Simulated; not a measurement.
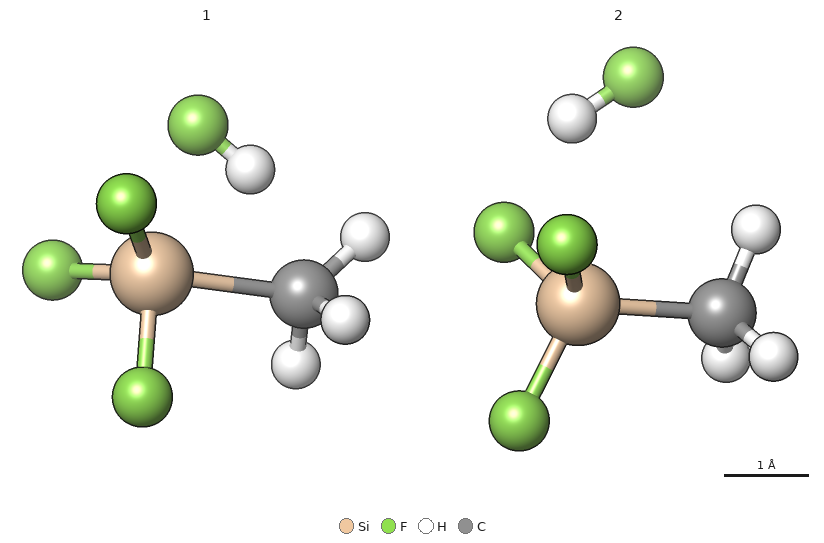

Two geometries of CH4F4Si (started from a transition state, displaced along its imaginary mode), drawn at one scale. One is the start of a relaxation, the other its converged end. Style: ball-and-stick. Shown at a tilt.

Level of theory: RKS PBE0-D4/def2-TZVP. (force threshold 0.005 eV/Å; at most 200 steps)

> Which one is relaxed?

Structure 2 is the relaxed one. Over 40 accepted moves (45 points after the start) the energy falls by 44.5 kcal/mol. The largest force component goes from 8.8 to 0.0012 eV/Å. The line search rejected the trial steps at points 13, 17, 22, 27, 33 of the run, counted from 0. The atom that moves furthest after the best rigid fit is an H atom (1.49 Å). By element the largest moves are H 1.49 Å, F 1.32 Å, Si 0.49 Å, C 0.39 Å. Among the contacts that change: C–H 1.647 → 3.258 Å, F–Si 2.034 → 3.590 Å, H–Si 1.924 → 2.976 Å, C–Si 1.935 → 1.822 Å. Bond angles that change, for instance: Si–C–H 132.6° → 110.1°, F–Si–C 93.1° → 113.1°, F–Si–C 120.2° → 110.9°. The run took 6 min on 8 threads of Intel Xeon @ 2.50GHz (shared host).
